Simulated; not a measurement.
Molecular dynamics of HfNH3ClOF (part 1 of 2)

The run: molecular dynamics of HfNH3ClOF. Method and program: RKS CAM-B3LYP-D4/def2-SVP.

It belongs to a series of runs on one base structure; here: dynamics from the start.

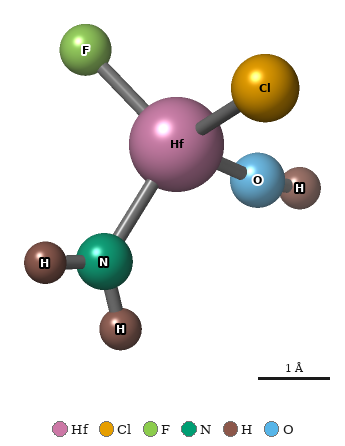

**Figure 1.** The starting structure (ball-and-stick view, seen at a tilt). Sticks mark near contacts. Bond lengths as drawn: Cl–Hf 2.38 Å, F–Hf 1.92 Å, Hf–N 2.02 Å, Hf–O 1.91 Å, H–N 1.02 Å and H–O 0.96 Å.

**Summary**

| quantity | value |
| --- | --- |
| outcome | finished |
| mean temperature over the second half | 122 K |
| trajectory | 100 steps, 50 fs |
| ensemble | nvt_nose_hoover |
| temperature in the input | 300.0 K |
| time step | 0.5 fs |
| potential energy (last step) | −20128.2250 eV |
| mean-field energy (last step) | −20128.0851 eV |
| largest force (length of the vector) (last step) | 1.294 eV/Å |
| hardware | 2 threads of Arm Neoverse V2, 24 GiB of memory available, shared host |
| wall time | 5.3 min (CPU time 10 min) |
| peak memory | 0.28 GiB |

**Remarks**

So short a trajectory is not equilibrated. The temperature stays far from the 300 K of the thermostat over the second half: the run isn't equilibrated.

**Input file**
```yaml
crystal:
  periodic: [false, false, false]
  atoms:
    - { symbol: Hf, position_ang: [-0.021359, 0.046258, 0.118019] }
    - { symbol: Cl, position_ang: [0.179053, 0.302237, 2.476203] }
    - { symbol: F, position_ang: [1.746739, 0.020723, -0.621681] }
    - { symbol: "N", position_ang: [-0.97726, 1.64077, -0.672588] }
    - { symbol: H, position_ang: [-1.942195, 1.669165, -0.9949] }
    - { symbol: H, position_ang: [-0.569862, 2.566492, -0.800057] }
    - { symbol: O, position_ang: [-1.079458, -1.48479, -0.317932] }
    - { symbol: H, position_ang: [-1.495457, -2.329056, -0.493564] }
basis:
  gaussian: { orbitals: def2-SVP }
hamiltonian:
  xc: cam_b3lyp
  dispersion: d4
md:
  timestep: 0.5
  n_steps: 100
  ensemble: nvt_nose_hoover
  temperature: 300.0
  initial_velocities: maxwell_boltzmann
  seed: 527696
  nose_hoover: { tau: 100.0, chain_length: 3 }
```

Launched with:
```bash
dft run input.yaml --threads 2 --pin off --max-ram 3072MiB --backend cpu --events-out ev --progress --plain --runs-dir out
```

**Log**
```
Engine: dft, aarch64-unknown-linux-gnu
Functional definition: CAM-B3LYP
  parameter alpha = 0.19
  parameter beta = 0.46
  parameter omega = 0.33/bohr
  parameter ac = 0.81
  exchange = (1 - alpha - beta)*b88_x + beta*b88_x_sr(omega) + alpha*exact_x + beta*exact_x_lr(omega)
  correlation = (1 - ac)*vwn5_c + ac*lyp_c
1114 factors; integrals over basis functions are off by at most 4.6e-4 eV
342 factors; integrals over basis functions are off by at most 5.5e-6 eV
mean field evaluation 1: about -20116.3252 eV, gradient 8.0e1 eV
mean field evaluation 2: about -20097.1823 eV, gradient 1.3e2 eV
mean field evaluation 4: about -20128.1471 eV, gradient 3.9e0 eV
mean field evaluation 8: about -20128.2067 eV, gradient 2.1e-1 eV
mean field evaluation 16: about -20128.2069 eV, gradient 5.9e-5 eV
mean field -20128.20688387 eV, -739.6979595937 hartree, gradient 6.1e-5 eV, S^2 0.000000; 0 other end points of the search recorded, 0 dependent functions left out
the calculation of the forces begins
reference -20128.20704311 eV, -739.6979654457 hartree; 28, 28 occupied and 79, 79 virtual orbitals, 1114 factors
md step     0: t =     0.00 fs  T =   300.0 K  F+E_penalty+E_count = -20128.34868110 eV  E_kin = 0.232668 eV  conserved = -20128.11601311 eV  (30 SCF iters)
these checks for a lower state are left out or cut short: starts, cluster_reference, orbital_swaps, neighbouring_geometries, increment
1114 factors; integrals over basis functions are off by at most 4.6e-4 eV
342 factors; integrals over basis functions are off by at most 5.5e-6 eV
mean field -20128.20261443 eV, -739.6978026944 hartree, gradient 2.5e-5 eV, S^2 0.000000; 0 other end points of the search recorded, 0 dependent functions left out
the calculation of the forces begins
reference -20128.20277360 eV, -739.6978085438 hartree; 28, 28 occupied and 79, 79 virtual orbitals, 1114 factors
md step     1: t =     0.50 fs  T =   294.8 K  F+E_penalty+E_count = -20128.34453970 eV  E_kin = 0.228627 eV  conserved = -20128.11591277 eV  (35 SCF iters, 3 dispersion substeps)
[... from here on the SCF iterations and repeated set-up lines of each step are left out, up to the last step ...]
md step     2: t =     1.00 fs  T =   280.9 K  F+E_penalty+E_count = -20128.33344412 eV  E_kin = 0.217861 eV  conserved = -20128.11558374 eV  (35 SCF iters, 3 dispersion substeps)
md step     3: t =     1.50 fs  T =   264.8 K  F+E_penalty+E_count = -20128.32054240 eV  E_kin = 0.205364 eV  conserved = -20128.11517995 eV  (35 SCF iters, 3 dispersion substeps)
md step     4: t =     2.00 fs  T =   254.2 K  F+E_penalty+E_count = -20128.31204060 eV  E_kin = 0.197110 eV  conserved = -20128.11493433 eV  (34 SCF iters, 3 dispersion substeps)
md step     5: t =     2.50 fs  T =   253.6 K  F+E_penalty+E_count = -20128.31169126 eV  E_kin = 0.196696 eV  conserved = -20128.11500203 eV  (34 SCF iters, 3 dispersion substeps)
md step     6: t =     3.00 fs  T =   262.0 K  F+E_penalty+E_count = -20128.31849352 eV  E_kin = 0.203169 eV  conserved = -20128.11533654 eV  (34 SCF iters, 3 dispersion substeps)
md step     7: t =     3.50 fs  T =   272.9 K  F+E_penalty+E_count = -20128.32737939 eV  E_kin = 0.211672 eV  conserved = -20128.11572589 eV  (35 SCF iters, 3 dispersion substeps)
md step     8: t =     4.00 fs  T =   279.1 K  F+E_penalty+E_count = -20128.33236639 eV  E_kin = 0.216439 eV  conserved = -20128.11595312 eV  (35 SCF iters, 3 dispersion substeps)
md step     9: t =     4.50 fs  T =   275.9 K  F+E_penalty+E_count = -20128.32984845 eV  E_kin = 0.213954 eV  conserved = -20128.11592945 eV  (35 SCF iters, 3 dispersion substeps)
md step    10: t =     5.00 fs  T =   263.5 K  F+E_penalty+E_count = -20128.32003920 eV  E_kin = 0.204376 eV  conserved = -20128.11570675 eV  (35 SCF iters, 3 dispersion substeps)
md step    11: t =     5.50 fs  T =   246.2 K  F+E_penalty+E_count = -20128.30627442 eV  E_kin = 0.190919 eV  conserved = -20128.11540948 eV  (35 SCF iters, 3 dispersion substeps)
md step    12: t =     6.00 fs  T =   229.6 K  F+E_penalty+E_count = -20128.29312996 eV  E_kin = 0.178034 eV  conserved = -20128.11516073 eV  (35 SCF iters, 3 dispersion substeps)
md step    13: t =     6.50 fs  T =   218.6 K  F+E_penalty+E_count = -20128.28448436 eV  E_kin = 0.169520 eV  conserved = -20128.11504089 eV  (35 SCF iters, 3 dispersion substeps)
md step    14: t =     7.00 fs  T =   215.6 K  F+E_penalty+E_count = -20128.28221264 eV  E_kin = 0.167227 eV  conserved = -20128.11507682 eV  (35 SCF iters, 3 dispersion substeps)
md step    15: t =     7.50 fs  T =   220.0 K  F+E_penalty+E_count = -20128.28572951 eV  E_kin = 0.170590 eV  conserved = -20128.11524688 eV  (35 SCF iters, 3 dispersion substeps)
md step    16: t =     8.00 fs  T =   228.2 K  F+E_penalty+E_count = -20128.29232930 eV  E_kin = 0.176965 eV  conserved = -20128.11549128 eV  (35 SCF iters, 3 dispersion substeps)
md step    17: t =     8.50 fs  T =   235.4 K  F+E_penalty+E_count = -20128.29815214 eV  E_kin = 0.182574 eV  conserved = -20128.11572694 eV  (31 SCF iters, 3 dispersion substeps)
md step    18: t =     9.00 fs  T =   237.0 K  F+E_penalty+E_count = -20128.29952872 eV  E_kin = 0.183836 eV  conserved = -20128.11586621 eV  (35 SCF iters, 3 dispersion substeps)
md step    19: t =     9.50 fs  T =   230.5 K  F+E_penalty+E_count = -20128.29437473 eV  E_kin = 0.178732 eV  conserved = -20128.11584311 eV  (35 SCF iters, 3 dispersion substeps)
md step    20: t =    10.00 fs  T =   216.3 K  F+E_penalty+E_count = -20128.28319769 eV  E_kin = 0.167778 eV  conserved = -20128.11564649 eV  (35 SCF iters, 3 dispersion substeps)
md step    21: t =    10.50 fs  T =   198.7 K  F+E_penalty+E_count = -20128.26919899 eV  E_kin = 0.154105 eV  conserved = -20128.11534891 eV  (35 SCF iters, 3 dispersion substeps)
md step    22: t =    11.00 fs  T =   183.4 K  F+E_penalty+E_count = -20128.25707561 eV  E_kin = 0.142260 eV  conserved = -20128.11509837 eV  (35 SCF iters, 3 dispersion substeps)
md step    23: t =    11.50 fs  T =   175.4 K  F+E_penalty+E_count = -20128.25072616 eV  E_kin = 0.135995 eV  conserved = -20128.11504234 eV  (35 SCF iters, 3 dispersion substeps)
md step    24: t =    12.00 fs  T =   175.6 K  F+E_penalty+E_count = -20128.25103975 eV  E_kin = 0.136164 eV  conserved = -20128.11521850 eV  (35 SCF iters, 3 dispersion substeps)
md step    25: t =    12.50 fs  T =   180.8 K  F+E_penalty+E_count = -20128.25534983 eV  E_kin = 0.140211 eV  conserved = -20128.11551560 eV  (34 SCF iters, 3 dispersion substeps)
md step    26: t =    13.00 fs  T =   185.3 K  F+E_penalty+E_count = -20128.25908812 eV  E_kin = 0.143746 eV  conserved = -20128.11575725 eV  (35 SCF iters, 3 dispersion substeps)
md step    27: t =    13.50 fs  T =   184.5 K  F+E_penalty+E_count = -20128.25843461 eV  E_kin = 0.143065 eV  conserved = -20128.11582627 eV  (35 SCF iters, 3 dispersion substeps)
md step    28: t =    14.00 fs  T =   176.5 K  F+E_penalty+E_count = -20128.25214054 eV  E_kin = 0.136920 eV  conserved = -20128.11572044 eV  (35 SCF iters, 3 dispersion substeps)
md step    29: t =    14.50 fs  T =   163.3 K  F+E_penalty+E_count = -20128.24165065 eV  E_kin = 0.126674 eV  conserved = -20128.11551956 eV  (35 SCF iters, 3 dispersion substeps)
md step    30: t =    15.00 fs  T =   148.6 K  F+E_penalty+E_count = -20128.22994918 eV  E_kin = 0.115215 eV  conserved = -20128.11531974 eV  (35 SCF iters, 3 dispersion substeps)
md step    31: t =    15.50 fs  T =   136.1 K  F+E_penalty+E_count = -20128.22008989 eV  E_kin = 0.105529 eV  conserved = -20128.11518761 eV  (35 SCF iters, 3 dispersion substeps)
md step    32: t =    16.00 fs  T =   128.5 K  F+E_penalty+E_count = -20128.21413068 eV  E_kin = 0.099651 eV  conserved = -20128.11514763 eV  (35 SCF iters, 3 dispersion substeps)
md step    33: t =    16.50 fs  T =   126.7 K  F+E_penalty+E_count = -20128.21270722 eV  E_kin = 0.098226 eV  conserved = -20128.11519243 eV  (35 SCF iters, 3 dispersion substeps)
md step    34: t =    17.00 fs  T =   129.7 K  F+E_penalty+E_count = -20128.21511437 eV  E_kin = 0.100570 eV  conserved = -20128.11530116 eV  (35 SCF iters, 3 dispersion substeps)
md step    35: t =    17.50 fs  T =   135.4 K  F+E_penalty+E_count = -20128.21962874 eV  E_kin = 0.104985 eV  conserved = -20128.11545138 eV  (31 SCF iters, 3 dispersion substeps)
md step    36: t =    18.00 fs  T =   140.7 K  F+E_penalty+E_count = -20128.22389407 eV  E_kin = 0.109143 eV  conserved = -20128.11561472 eV  (35 SCF iters, 3 dispersion substeps)
md step    37: t =    18.50 fs  T =   142.6 K  F+E_penalty+E_count = -20128.22542075 eV  E_kin = 0.110603 eV  conserved = -20128.11574164 eV  (35 SCF iters, 3 dispersion substeps)
md step    38: t =    19.00 fs  T =   138.8 K  F+E_penalty+E_count = -20128.22238815 eV  E_kin = 0.107612 eV  conserved = -20128.11576184 eV  (35 SCF iters, 3 dispersion substeps)
md step    39: t =    19.50 fs  T =   129.1 K  F+E_penalty+E_count = -20128.21469155 eV  E_kin = 0.100113 eV  conserved = -20128.11562657 eV  (35 SCF iters, 3 dispersion substeps)
md step    40: t =    20.00 fs  T =   116.5 K  F+E_penalty+E_count = -20128.20458673 eV  E_kin = 0.090321 eV  conserved = -20128.11537383 eV  (35 SCF iters, 3 dispersion substeps)
md step    41: t =    20.50 fs  T =   105.8 K  F+E_penalty+E_count = -20128.19602336 eV  E_kin = 0.082047 eV  conserved = -20128.11514204 eV  (35 SCF iters, 3 dispersion substeps)
md step    42: t =    21.00 fs  T =   101.5 K  F+E_penalty+E_count = -20128.19254497 eV  E_kin = 0.078684 eV  conserved = -20128.11508194 eV  (35 SCF iters, 3 dispersion substeps)
md step    43: t =    21.50 fs  T =   104.6 K  F+E_penalty+E_count = -20128.19506280 eV  E_kin = 0.081109 eV  conserved = -20128.11523278 eV  (35 SCF iters, 3 dispersion substeps)
md step    44: t =    22.00 fs  T =   112.3 K  F+E_penalty+E_count = -20128.20127355 eV  E_kin = 0.087126 eV  conserved = -20128.11549126 eV  (34 SCF iters, 3 dispersion substeps)
md step    45: t =    22.50 fs  T =   119.8 K  F+E_penalty+E_count = -20128.20716709 eV  E_kin = 0.092878 eV  conserved = -20128.11570384 eV  (35 SCF iters, 3 dispersion substeps)
md step    46: t =    23.00 fs  T =   122.5 K  F+E_penalty+E_count = -20128.20932768 eV  E_kin = 0.095043 eV  conserved = -20128.11577713 eV  (35 SCF iters, 3 dispersion substeps)
md step    47: t =    23.50 fs  T =   119.0 K  F+E_penalty+E_count = -20128.20641638 eV  E_kin = 0.092278 eV  conserved = -20128.11571065 eV  (35 SCF iters, 3 dispersion substeps)
md step    48: t =    24.00 fs  T =   110.1 K  F+E_penalty+E_count = -20128.19928191 eV  E_kin = 0.085374 eV  conserved = -20128.11555862 eV  (35 SCF iters, 3 dispersion substeps)
md step    49: t =    24.50 fs  T =    98.7 K  F+E_penalty+E_count = -20128.19019483 eV  E_kin = 0.076539 eV  conserved = -20128.11538103 eV  (35 SCF iters, 3 dispersion substeps)
md step    50: t =    25.00 fs  T =    88.3 K  F+E_penalty+E_count = -20128.18191782 eV  E_kin = 0.068490 eV  conserved = -20128.11522254 eV  (35 SCF iters, 3 dispersion substeps)
md step    51: t =    25.50 fs  T =    82.1 K  F+E_penalty+E_count = -20128.17695558 eV  E_kin = 0.063696 eV  conserved = -20128.11511930 eV  (35 SCF iters, 3 dispersion substeps)
md step    52: t =    26.00 fs  T =    82.2 K  F+E_penalty+E_count = -20128.17693573 eV  E_kin = 0.063753 eV  conserved = -20128.11510784 eV  (35 SCF iters, 3 dispersion substeps)
md step    53: t =    26.50 fs  T =    88.7 K  F+E_penalty+E_count = -20128.18201488 eV  E_kin = 0.068794 eV  conserved = -20128.11521741 eV  (30 SCF iters, 3 dispersion substeps)
md step    54: t =    27.00 fs  T =    99.4 K  F+E_penalty+E_count = -20128.19045726 eV  E_kin = 0.077094 eV  conserved = -20128.11543980 eV  (35 SCF iters, 3 dispersion substeps)
md step    55: t =    27.50 fs  T =   110.0 K  F+E_penalty+E_count = -20128.19882805 eV  E_kin = 0.085295 eV  conserved = -20128.11570187 eV  (35 SCF iters, 3 dispersion substeps)
md step    56: t =    28.00 fs  T =   115.5 K  F+E_penalty+E_count = -20128.20317323 eV  E_kin = 0.089568 eV  conserved = -20128.11587641 eV  (35 SCF iters, 3 dispersion substeps)
md step    57: t =    28.50 fs  T =   112.8 K  F+E_penalty+E_count = -20128.20097181 eV  E_kin = 0.087503 eV  conserved = -20128.11584621 eV  (35 SCF iters, 3 dispersion substeps)
md step    58: t =    29.00 fs  T =   102.8 K  F+E_penalty+E_count = -20128.19286636 eV  E_kin = 0.079754 eV  conserved = -20128.11559282 eV  (35 SCF iters, 3 dispersion substeps)
md step    59: t =    29.50 fs  T =    90.5 K  F+E_penalty+E_count = -20128.18286227 eV  E_kin = 0.070197 eV  conserved = -20128.11524111 eV  (35 SCF iters, 3 dispersion substeps)
md step    60: t =    30.00 fs  T =    82.6 K  F+E_penalty+E_count = -20128.17639091 eV  E_kin = 0.064057 eV  conserved = -20128.11499772 eV  (35 SCF iters, 3 dispersion substeps)
md step    61: t =    30.50 fs  T =    83.7 K  F+E_penalty+E_count = -20128.17719043 eV  E_kin = 0.064932 eV  conserved = -20128.11500882 eV  (35 SCF iters, 3 dispersion substeps)
md step    62: t =    31.00 fs  T =    93.7 K  F+E_penalty+E_count = -20128.18511267 eV  E_kin = 0.072705 eV  conserved = -20128.11525358 eV  (35 SCF iters, 3 dispersion substeps)
md step    63: t =    31.50 fs  T =   108.0 K  F+E_penalty+E_count = -20128.19639405 eV  E_kin = 0.083775 eV  conserved = -20128.11557610 eV  (35 SCF iters, 3 dispersion substeps)
md step    64: t =    32.00 fs  T =   120.2 K  F+E_penalty+E_count = -20128.20596393 eV  E_kin = 0.093240 eV  conserved = -20128.11580945 eV  (35 SCF iters, 3 dispersion substeps)
md step    65: t =    32.50 fs  T =   125.6 K  F+E_penalty+E_count = -20128.21001353 eV  E_kin = 0.097373 eV  conserved = -20128.11586779 eV  (35 SCF iters, 3 dispersion substeps)
md step    66: t =    33.00 fs  T =   122.5 K  F+E_penalty+E_count = -20128.20741561 eV  E_kin = 0.095034 eV  conserved = -20128.11575485 eV  (35 SCF iters, 3 dispersion substeps)
md step    67: t =    33.50 fs  T =   113.1 K  F+E_penalty+E_count = -20128.19976581 eV  E_kin = 0.087752 eV  conserved = -20128.11552816 eV  (35 SCF iters, 3 dispersion substeps)
md step    68: t =    34.00 fs  T =   101.7 K  F+E_penalty+E_count = -20128.19051891 eV  E_kin = 0.078896 eV  conserved = -20128.11526937 eV  (35 SCF iters, 3 dispersion substeps)
md step    69: t =    34.50 fs  T =    93.3 K  F+E_penalty+E_count = -20128.18368844 eV  E_kin = 0.072390 eV  conserved = -20128.11506749 eV  (35 SCF iters, 3 dispersion substeps)
md step    70: t =    35.00 fs  T =    91.9 K  F+E_penalty+E_count = -20128.18241172 eV  E_kin = 0.071299 eV  conserved = -20128.11500058 eV  (35 SCF iters, 3 dispersion substeps)
md step    71: t =    35.50 fs  T =    98.8 K  F+E_penalty+E_count = -20128.18771487 eV  E_kin = 0.076621 eV  conserved = -20128.11510623 eV  (31 SCF iters, 3 dispersion substeps)
md step    72: t =    36.00 fs  T =   111.8 K  F+E_penalty+E_count = -20128.19794469 eV  E_kin = 0.086742 eV  conserved = -20128.11535611 eV  (35 SCF iters, 3 dispersion substeps)
md step    73: t =    36.50 fs  T =   126.2 K  F+E_penalty+E_count = -20128.20923971 eV  E_kin = 0.097900 eV  conserved = -20128.11565603 eV  (35 SCF iters, 3 dispersion substeps)
md step    74: t =    37.00 fs  T =   136.2 K  F+E_penalty+E_count = -20128.21701518 eV  E_kin = 0.105636 eV  conserved = -20128.11587825 eV  (35 SCF iters, 3 dispersion substeps)
md step    75: t =    37.50 fs  T =   137.6 K  F+E_penalty+E_count = -20128.21796346 eV  E_kin = 0.106746 eV  conserved = -20128.11591034 eV  (35 SCF iters, 3 dispersion substeps)
md step    76: t =    38.00 fs  T =   130.2 K  F+E_penalty+E_count = -20128.21177347 eV  E_kin = 0.100947 eV  conserved = -20128.11571210 eV  (35 SCF iters, 3 dispersion substeps)
md step    77: t =    38.50 fs  T =   117.8 K  F+E_penalty+E_count = -20128.20168149 eV  E_kin = 0.091390 eV  conserved = -20128.11535902 eV  (35 SCF iters, 3 dispersion substeps)
md step    78: t =    39.00 fs  T =   107.6 K  F+E_penalty+E_count = -20128.19323127 eV  E_kin = 0.083435 eV  conserved = -20128.11503179 eV  (35 SCF iters, 3 dispersion substeps)
md step    79: t =    39.50 fs  T =   105.7 K  F+E_penalty+E_count = -20128.19148765 eV  E_kin = 0.081965 eV  conserved = -20128.11491982 eV  (35 SCF iters, 3 dispersion substeps)
md step    80: t =    40.00 fs  T =   114.3 K  F+E_penalty+E_count = -20128.19817693 eV  E_kin = 0.088653 eV  conserved = -20128.11509066 eV  (35 SCF iters, 3 dispersion substeps)
md step    81: t =    40.50 fs  T =   130.2 K  F+E_penalty+E_count = -20128.21067129 eV  E_kin = 0.100991 eV  conserved = -20128.11543893 eV  (35 SCF iters, 3 dispersion substeps)
md step    82: t =    41.00 fs  T =   146.7 K  F+E_penalty+E_count = -20128.22355308 eV  E_kin = 0.113766 eV  conserved = -20128.11576686 eV  (34 SCF iters, 3 dispersion substeps)
md step    83: t =    41.50 fs  T =   157.2 K  F+E_penalty+E_count = -20128.23160450 eV  E_kin = 0.121915 eV  conserved = -20128.11591530 eV  (34 SCF iters, 3 dispersion substeps)
md step    84: t =    42.00 fs  T =   158.5 K  F+E_penalty+E_count = -20128.23228754 eV  E_kin = 0.122932 eV  conserved = -20128.11583989 eV  (34 SCF iters, 3 dispersion substeps)
md step    85: t =    42.50 fs  T =   151.7 K  F+E_penalty+E_count = -20128.22652783 eV  E_kin = 0.117668 eV  conserved = -20128.11560237 eV  (34 SCF iters, 3 dispersion substeps)
md step    86: t =    43.00 fs  T =   141.2 K  F+E_penalty+E_count = -20128.21783311 eV  E_kin = 0.109501 eV  conserved = -20128.11532110 eV  (34 SCF iters, 3 dispersion substeps)
md step    87: t =    43.50 fs  T =   132.3 K  F+E_penalty+E_count = -20128.21048640 eV  E_kin = 0.102596 eV  conserved = -20128.11511268 eV  (35 SCF iters, 3 dispersion substeps)
md step    88: t =    44.00 fs  T =   129.1 K  F+E_penalty+E_count = -20128.20772212 eV  E_kin = 0.100123 eV  conserved = -20128.11504746 eV  (33 SCF iters, 3 dispersion substeps)
md step    89: t =    44.50 fs  T =   133.0 K  F+E_penalty+E_count = -20128.21059814 eV  E_kin = 0.103145 eV  conserved = -20128.11513175 eV  (31 SCF iters, 3 dispersion substeps)
md step    90: t =    45.00 fs  T =   142.4 K  F+E_penalty+E_count = -20128.21785564 eV  E_kin = 0.110459 eV  conserved = -20128.11532106 eV  (35 SCF iters, 3 dispersion substeps)
md step    91: t =    45.50 fs  T =   153.7 K  F+E_penalty+E_count = -20128.22659143 eV  E_kin = 0.119236 eV  conserved = -20128.11554688 eV  (35 SCF iters, 3 dispersion substeps)
md step    92: t =    46.00 fs  T =   162.6 K  F+E_penalty+E_count = -20128.23334522 eV  E_kin = 0.126090 eV  conserved = -20128.11573555 eV  (35 SCF iters, 3 dispersion substeps)
md step    93: t =    46.50 fs  T =   165.4 K  F+E_penalty+E_count = -20128.23529068 eV  E_kin = 0.128258 eV  conserved = -20128.11581645 eV  (34 SCF iters, 3 dispersion substeps)
md step    94: t =    47.00 fs  T =   160.8 K  F+E_penalty+E_count = -20128.23134712 eV  E_kin = 0.124697 eV  conserved = -20128.11573902 eV  (35 SCF iters, 3 dispersion substeps)
md step    95: t =    47.50 fs  T =   150.6 K  F+E_penalty+E_count = -20128.22291394 eV  E_kin = 0.116788 eV  conserved = -20128.11550925 eV  (35 SCF iters, 3 dispersion substeps)
md step    96: t =    48.00 fs  T =   139.4 K  F+E_penalty+E_count = -20128.21368235 eV  E_kin = 0.108121 eV  conserved = -20128.11522234 eV  (34 SCF iters, 3 dispersion substeps)
md step    97: t =    48.50 fs  T =   132.8 K  F+E_penalty+E_count = -20128.20810793 eV  E_kin = 0.102995 eV  conserved = -20128.11503686 eV  (35 SCF iters, 3 dispersion substeps)
md step    98: t =    49.00 fs  T =   134.3 K  F+E_penalty+E_count = -20128.20900672 eV  E_kin = 0.104121 eV  conserved = -20128.11507229 eV  (35 SCF iters, 3 dispersion substeps)
```
